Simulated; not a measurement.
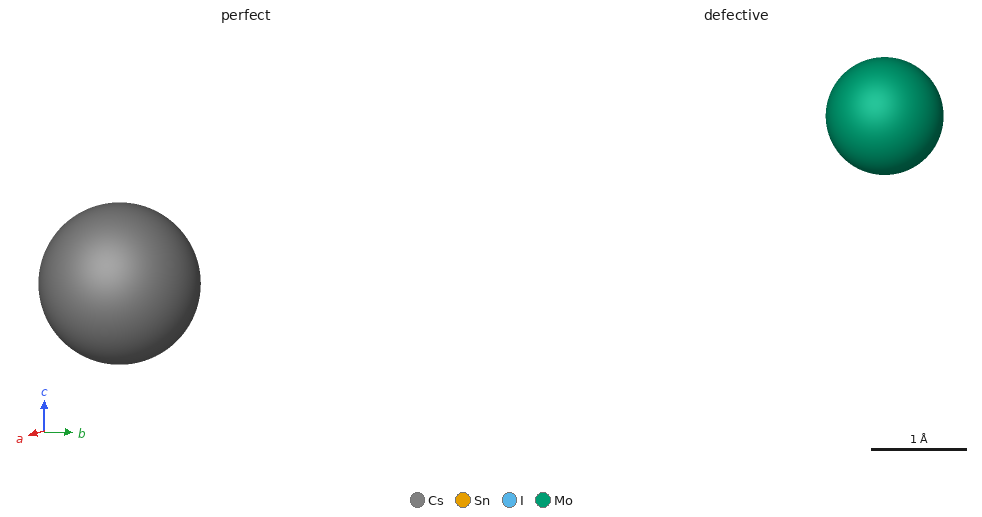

Left: perfect CsSnI$_{3}$. Right: the same region with one point defect, after relaxing the atoms in a supercell of 40 sites. Style: ball-and-stick. Shown: the atoms within 3.8 Å of one point, slightly off an axis.

Level of theory: DFT, PBEsol, PAW, plane waves. Set-up: plane-wave cutoff 420 eV; k-point mesh 1 × 1 × 1; mesh shifted by (0.25, 0.25, 0.25); collinear spin. Fermi-Dirac smearing of 0.01 eV. The axes drawn are those of the host's conventional cell.

> What kind of defect was made?

A caesium atom is replaced by molybdenum.

The charge state of the cell is 0.

> How does the lattice respond?

The Mo atom ends with 4 I at 2.75 to 3.02 Å, 1 Sn at 2.86 Å. Of the host's atoms, an iodine atom moves furthest from its site, by 1.70 Å. The Mo atom itself moves about 3.39 Å from where it was put, the exact value depending on how a shift of the host is counted. The cell's net moment is 5.00 μB.

The PBEsol relaxation behind this (40 atoms in its input) took 36 s of wall time on one NVIDIA GB200 GPU, with 8 threads of Arm Neoverse V2. The machine was shared, and the program was a development build.
